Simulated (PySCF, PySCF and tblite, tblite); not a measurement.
# C8H14S: conformers and averaged spectra, part 2 of 2

PySCF and tblite. Atoms count from 0. Earlier steps stand in the parts before.

### Step 6. Shieldings, conformer 3: PBE0/pcSseg-1

The job: settings as JSON, then the geometry in Å.

```
{"job": {"xc": "PBE0", "basis": "pcSseg-1", "kind": "nmr", "pop": false}, "charge": 0, "multiplicity": 1}
S      3.235256    -1.020463     0.761440
C      1.714600    -0.405001    -0.080570
C      1.438217     1.040878     0.353754
C      0.120568     1.616435    -0.199601
C     -0.935205     0.610318     0.200160
C     -2.387715     0.440389    -0.274981
C     -2.134256    -1.084218    -0.246547
C     -0.641087    -0.757365    -0.410581
C      0.576862    -1.388657     0.227712
H      4.060851    -0.111006     0.247556
H      1.926769    -0.435703    -1.153588
H      1.399878     1.069185     1.445650
H      2.275552     1.667879     0.036480
H      0.172807     1.712207    -1.285999
H     -0.050165     2.607149     0.225324
H     -0.931993     0.526958     1.291150
H     -2.543352     0.804802    -1.288383
H     -3.167042     0.830207     0.375540
H     -2.365157    -1.513875     0.725793
H     -2.595321    -1.683250    -1.028225
H     -0.443194    -0.640914    -1.481088
H      0.449136    -1.487685     1.307401
H      0.819237    -2.371285    -0.181309
```

The log of the run:

```text
coarse grid: 18992 points
cycle   1  E = -710.7573853566  dE =  1.215e+00  |g| = 4.166e-01  |ddm| = 4.338e+00
cycle   2  E = -710.7498635490  dE =  7.522e-03  |g| = 4.739e-01  |ddm| = 9.441e-01
cycle   3  E = -710.8080652860  dE = -5.820e-02  |g| = 5.692e-02  |ddm| = 5.400e-01
cycle   4  E = -710.8086857352  dE = -6.204e-04  |g| = 2.765e-02  |ddm| = 1.050e-01
cycle   5  E = -710.8088552865  dE = -1.696e-04  |g| = 6.247e-03  |ddm| = 3.340e-02
cycle   6  E = -710.8088631538  dE = -7.867e-06  |g| = 2.429e-03  |ddm| = 7.815e-03
final grid: 176624 points
cycle   7  E = -710.8692170145  dE = -7.775e-05  |g| = 1.082e-02  |ddm| = 5.227e-02
cycle   8  E = -710.8691990798  dE =  1.793e-05  |g| = 1.371e-02  |ddm| = 2.519e-02
cycle   9  E = -710.8692468592  dE = -4.778e-05  |g| = 1.060e-03  |ddm| = 1.506e-02
cycle  10  E = -710.8692470974  dE = -2.382e-07  |g| = 3.345e-04  |ddm| = 1.515e-03
cycle  11  E = -710.8692471225  dE = -2.504e-08  |g| = 8.223e-05  |ddm| = 3.464e-04
cycle  12  E = -710.8692471238  dE = -1.350e-09  |g| = 3.546e-05  |ddm| = 1.153e-04
cycle  13  E = -710.8692471241  dE = -3.147e-10  |g| = 2.557e-06  |ddm| = 4.122e-05
converged SCF energy = -710.8692471241

GIAO shielding tensors (ppm)
atom      isotropic    diamagn.    paramagn.     s11        s22        s33       span
  0 S      534.910    1054.168    -519.257    341.452    461.092    802.188    460.736
  1 C      141.935     246.994    -105.059    126.775    144.710    154.319     27.544
  2 C      142.301     247.630    -105.329    124.681    139.527    162.696     38.015
  3 C      150.900     244.588     -93.688    142.480    148.166    162.056     19.576
  4 C      141.240     251.092    -109.853    129.070    133.656    160.992     31.922
  5 C      158.348     250.647     -92.299    146.477    155.964    172.603     26.127
  6 C      158.135     249.866     -91.731    145.229    156.172    173.004     27.775
  7 C      141.057     250.366    -109.309    129.482    133.558    160.131     30.649
  8 C      145.901     244.645     -98.745    134.485    142.313    160.904     26.420
  9 H       29.921      29.595       0.325     22.647     27.592     39.523     16.877
 10 H       28.786      31.731      -2.945     23.246     30.405     32.708      9.462
 11 H       30.076      31.023      -0.948     25.870     30.321     34.037      8.167
 12 H       29.919      31.513      -1.595     24.373     30.297     35.086     10.713
 13 H       30.486      31.468      -0.983     27.100     28.994     35.363      8.263
 14 H       29.976      29.819       0.157     25.231     27.716     36.981     11.750
 15 H       30.431      33.888      -3.457     27.351     31.151     32.792      5.441
 16 H       30.095      31.207      -1.112     27.206     27.811     35.266      8.060
 17 H       29.766      29.925      -0.160     25.880     25.998     37.419     11.539
 18 H       29.998      30.984      -0.986     27.029     27.927     35.039      8.010
 19 H       29.740      29.845      -0.104     25.862     25.952     37.406     11.544
 20 H       30.425      34.147      -3.723     26.947     31.021     33.305      6.358
 21 H       30.557      30.974      -0.417     26.700     30.953     34.019      7.319
 22 H       29.680      29.867      -0.187     24.388     29.264     35.388     11.000
```

Run time: 44 s. Hardware: 1 thread of Arm Neoverse V1, shared host; peak memory 1.1 GiB.

This run: HOMO -6.67 eV, LUMO 0.65 eV; dipole 1.87 D.

### Step 7. The ensemble: properties at PBE0/pcSseg-1

The job: settings as JSON, then the geometry in Å.

```
{"job": {"study": "conf", "smiles": "S[C@@H]1CC[C@H]2CC[C@@H]2C1", "search": {"seed": 7687, "n_embed": 90, "ff_keep": 18, "window": 3.0, "nmax": 9, "temps": [220, 260, 298.15, 340, 380], "t_ref": 298.15, "order": 0.0005}, "level": {"nmr": {"xc": "PBE0", "basis": "pcSseg-1"}}, "kind": "conf"}, "charge": 0, "multiplicity": 1}
S      3.455107    -0.526974    -0.459751
C      1.689730    -0.058086    -0.631426
C      1.406879     1.201999     0.198221
C     -0.058573     1.672199     0.130850
C     -0.869279     0.452743     0.509699
C     -2.373349     0.165503     0.367017
C     -1.979432    -1.272722    -0.040582
C     -0.621718    -0.692199    -0.469394
C      0.776697    -1.251058    -0.314607
H      3.399616    -0.805440     0.841348
H      1.600408     0.182450    -1.694783
H      1.654339     0.994517     1.243439
H      2.071950     1.996645    -0.145640
H     -0.306736     2.004482    -0.878712
H     -0.203994     2.510189     0.814708
H     -0.568328     0.141307     1.515025
H     -2.827883     0.708918    -0.458765
H     -2.982992     0.282783     1.259930
H     -1.901900    -1.929993     0.823094
H     -2.573547    -1.755107    -0.813195
H     -0.728944    -0.322181    -1.493894
H      0.946084    -1.599630     0.706998
H      0.991111    -2.073360    -0.999501
```

The log of the run:

```text
conformer  sym    E(xTB)   E(DFT)   G(298.15 K)  weight  dipole/D
    1     C1      0.000    0.000    0.000   0.3978    1.908
    2     C1      1.214    0.426    0.202   0.2829    1.839
    3     C1      1.320    0.356    0.130   0.3192    1.875

mean shielding (ppm) by class
class atoms           220 K      260 K   298.15 K      340 K      380 K
  0 S  0            524.172    524.896    525.398    525.813    526.119
  1 C  1            141.558    141.579    141.593    141.605    141.614
  2 C  2            144.405    144.562    144.674    144.767    144.837
  3 C  3            150.831     150.85    150.863    150.874    150.882
  4 C  4            141.007     141.02    141.029    141.037    141.042
  5 C  5            158.434     158.43    158.428    158.426    158.424
  6 C  6            158.156    158.153    158.152    158.151     158.15
  7 C  7            140.762    140.789    140.808    140.823    140.835
  8 C  8            139.486    139.593    139.665    139.724    139.765
  9 H  9             30.095     30.084     30.077     30.071     30.066
 10 H  10            29.119     29.099     29.085     29.074     29.065
 11 H  11            30.391     30.385      30.38     30.376     30.373
 12 H  12            29.585     29.597     29.606     29.613     29.618
 13 H  13            30.459     30.459     30.459     30.459     30.459
 14 H  14            29.941      29.94     29.939     29.939     29.938
 15 H  15            30.469     30.467     30.465     30.464     30.463
 16 H  16            30.098     30.098     30.098     30.098     30.098
 17 H  17            29.781     29.781     29.781      29.78      29.78
 18 H  18            30.035     30.034     30.033     30.033     30.032
 19 H  19             29.77      29.77      29.77      29.77      29.77
 20 H  20            30.444     30.444     30.444     30.444     30.444
 21 H  21            30.508       30.5     30.494      30.49     30.486
 22 H  22            29.575     29.587     29.596     29.603     29.609
```

The search (ETKDG and KDG, MMFF94s, GFN2-xTB) embedded 90 structures, kept 6 distinct ones after the force field and 6 after xTB; 3 were carried on (window 3.0 kcal/mol at the search's own energies). Energies: PBE0/pcSseg-1 with D3(BJ).

Conformer by conformer (298 K):

```tsv
no.	group	mirror pair	ΔE xTB	ΔE DFT	ΔG	weight (%)	μ (D)	H9–S0–C1–C2 (°)	A, B, C (GHz)
1	C1	no	0.00	0.00	0.00	39.8	1.91	65	3.11, 0.83, 0.70
2	C1	no	1.21	0.43	0.20	28.3	1.84	-176	3.12, 0.84, 0.70
3	C1	no	1.32	0.36	0.13	31.9	1.88	-61	3.11, 0.84, 0.70
```

Energies in kcal/mol. ΔG holds xTB vibrations and rotation, symmetry numbers and mirror pairs.

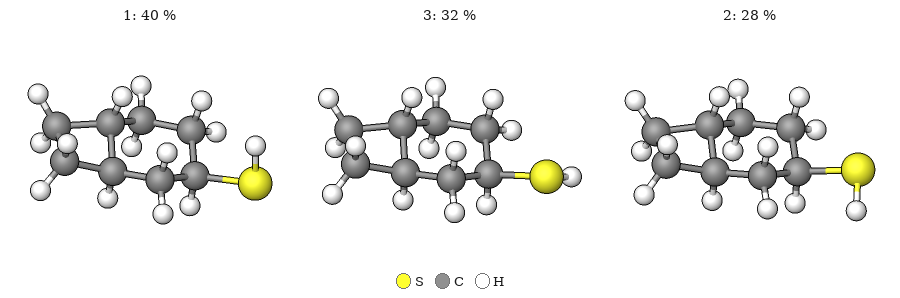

The conformers with their weights.

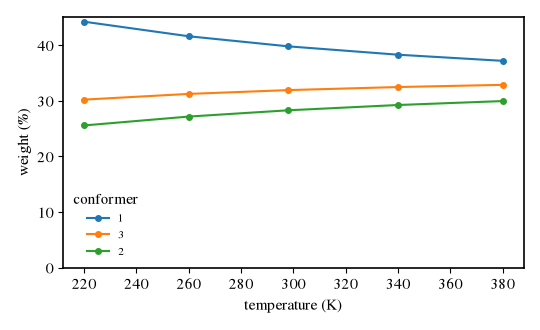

Weights against temperature.

How the weights hang on the way they are made:

```tsv
scheme	1	3	2	mean μ (D)
DFT free energy	40	32	28	1.88
DFT energy, symmetry counted	49	27	24	1.88
DFT energy alone	49	27	24	1.88
xTB energy, symmetry counted	81	9	10	1.90
xTB free energy	74	12	14	1.89
lowest conformer only	100	0	0	1.91
equal weights	33	33	33	1.87
conformers found from three starts alone	0	53	47	1.86
```

Shifts against references run at the same level (¹³C TMS 186.9, ¹H TMS 31.72, ³³S CS2 504 ppm of shielding), by class of atoms, at 298 K:

```tsv
atoms	environment	no. 1	no. 3	no. 2	average
C8	sp3 CH2 in a ring	50.5	41.0	49.8	47.3
C7	sp3 CH in a ring	46.7	45.9	45.6	46.1
C4	sp3 CH in a ring	46.2	45.7	45.7	45.9
C1	sp3 CH bonded to S	45.8	45.0	45.0	45.3
C2	sp3 CH2 in a ring	45.1	44.6	35.6	42.3
C3	sp3 CH2 in a ring	36.5	36.0	35.6	36.1
C6	sp3 CH2 in a ring	28.7	28.8	28.8	28.8
C5	sp3 CH2 in a ring	28.4	28.6	28.5	28.5
H10	hydrogen on an sp3 CH bonded to S	2.17	2.93	2.95	2.63
H22	hydrogen on an sp3 CH2 in a ring	2.39	2.04	1.83	2.12
H12	hydrogen on an sp3 CH2 in a ring	2.42	1.80	2.03	2.11
H19	hydrogen on an sp3 CH2 in a ring	1.94	1.98	1.92	1.95
H17	hydrogen on an sp3 CH2 in a ring	1.92	1.95	1.94	1.94
H14	hydrogen on an sp3 CH2 in a ring	1.76	1.74	1.84	1.78
H18	hydrogen on an sp3 CH2 in a ring	1.66	1.72	1.68	1.68
H9	hydrogen on a thiol sulfur	1.39	1.80	1.81	1.64
H16	hydrogen on an sp3 CH2 in a ring	1.62	1.62	1.61	1.62
H11	hydrogen on an sp3 CH2 in a ring	1.15	1.64	1.26	1.34
H20	hydrogen on an sp3 CH in a ring	1.27	1.29	1.25	1.27
H13	hydrogen on an sp3 CH2 in a ring	1.26	1.23	1.28	1.26
H15	hydrogen on an sp3 CH in a ring	1.20	1.29	1.29	1.25
H21	hydrogen on an sp3 CH2 in a ring	1.07	1.16	1.51	1.22
S0	thiol sulfur	-5	-31	-34	-22
```

Effective distances for nuclear Overhauser effects, ⟨r⁻⁶⟩^(−1/6) over all pairs of two classes (Å): H11···H12 1.76; H13···H14 1.77; H21···H22 1.77; H16···H17 1.78; H18···H19 1.78; H10···H20 2.40; H11···H15 2.40; H10···H12 2.43.

### Step 8. What came out

What follows sums up all 2 parts.

| quantity | value |
| --- | --- |
| conformers | 3; the first in weight is no. 1 (C1), 40 % at 298 K |
| root-mean-square dipole | 1.88 D |
| averaged ¹³C shifts (PBE0/pcSseg-1) | 47.3, 46.1, 45.9, 45.3, 42.3, 36.1, 28.8, 28.5 ppm |
| averaged ¹H shifts (PBE0/pcSseg-1) | 2.63, 2.12, 2.11, 1.95, 1.94, 1.78, 1.68, 1.64, 1.62, 1.34, 1.27, 1.26 ppm and more |

What this shows: At 298 K conformer 1 holds 40 % of the ensemble (44 % at 220 K, 37 % at 380 K). Among conformers over 5 %, C2 differs by 9.5 ppm, while the average moves by 0.4 ppm from 220 to 380 K. Protons on O, N, S or Se exchange and bind to solvent, so their values hold for the lone molecule only.
